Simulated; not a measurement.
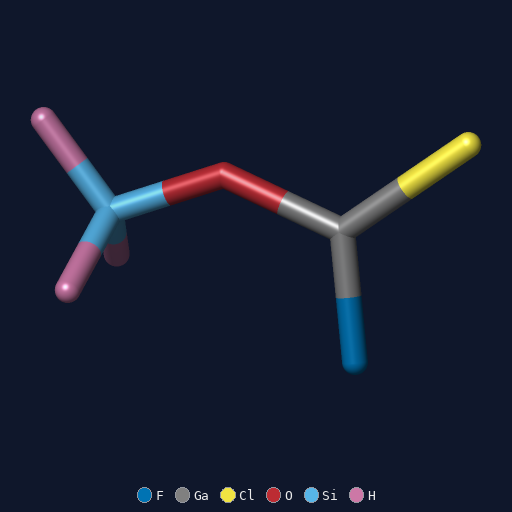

Starting geometry of the run.

Input file:

```yaml
crystal:
  periodic: [false, false, false]
  atoms:
    - {symbol: F, position_ang: [-0.086272, -1.890285, 1.766401]}
    - {symbol: Ga, position_ang: [1.083137, -1.126081, 0.732019]}
    - {symbol: Cl, position_ang: [3.076447, -1.787164, 0.771659]}
    - {symbol: O, position_ang: [0.552717, 0.175942, -0.309301]}
    - {symbol: Si, position_ang: [-0.843913, 0.971247, -0.655337]}
    - {symbol: H, position_ang: [-1.431131, 1.560175, 0.576771]}
    - {symbol: H, position_ang: [-1.832907, 0.044108, -1.265091]}
    - {symbol: H, position_ang: [-0.518078, 2.052067, -1.617132]}
basis:
  gaussian: {orbitals: def2-SVP}
hamiltonian: {xc: {name: PBE}, dispersion: d3bj}
md: {timestep: 1 fs, n_steps: 30, ensemble: nvt_nose_hoover, temperature: 1000, initial_velocities: maxwell_boltzmann, seed: 335}
```

Command:

```sh
dft run in.yaml --threads 4 --pin off --events-out ev --progress --plain --max-ram 10444MiB
```

What the program printed (its end):

```
mean field -77555.78387301 eV, -2850.1224881347 hartree, gradient 1.6e-5 eV, S^2 0.000000; 1 other end points of the search recorded, 0 dependent functions left out
the calculation of the forces begins
reference -77555.78391559 eV, -2850.1224896995 hartree; 41, 41 occupied and 70, 70 virtual orbitals, 1211 factors
md step    30: t =    30.00 fs  T =   520.4 K  F+E_penalty+E_count = -77555.93966870 eV  E_kin = 0.403567 eV  conserved = -77555.54975905 eV  (28 SCF iters, 3 dispersion substeps)
Total energy: -77555.93971128 eV, -2850.1282150854 hartree
Atom 0 at    -0.321515    -1.761581     1.664994 Å, force     0.610373    -0.226222     0.141750 eV/Å
Atom 1 at     1.118350    -1.200048     0.789375 Å, force    -0.921515     0.532254    -0.435785 eV/Å
Atom 2 at     3.181416    -1.717543     0.719335 Å, force    -0.181950    -0.119853     0.193040 eV/Å
Atom 3 at     0.518295     0.053448    -0.340999 Å, force    -0.702866     0.787186    -0.193471 eV/Å
Atom 4 at    -0.880690     1.035069    -0.638701 Å, force     1.372075    -2.616464    -1.781968 eV/Å
Atom 5 at    -1.190828     1.906471     0.377128 Å, force    -0.611785     1.554277     2.472992 eV/Å
Atom 6 at    -2.075824     0.239338    -1.077044 Å, force    -0.021349    -0.236256     0.249752 eV/Å
Atom 7 at    -0.637955     1.918560    -1.781793 Å, force     0.457017     0.325078    -0.646310 eV/Å
Dipole moment:     0.134826     0.010035     0.079396 e Å
```

The run converged.

The run behind this (8 atoms in its input) needed 32 s of wall time on 4 threads of AMD EPYC 7B13. The host was shared, and the program was a development build.
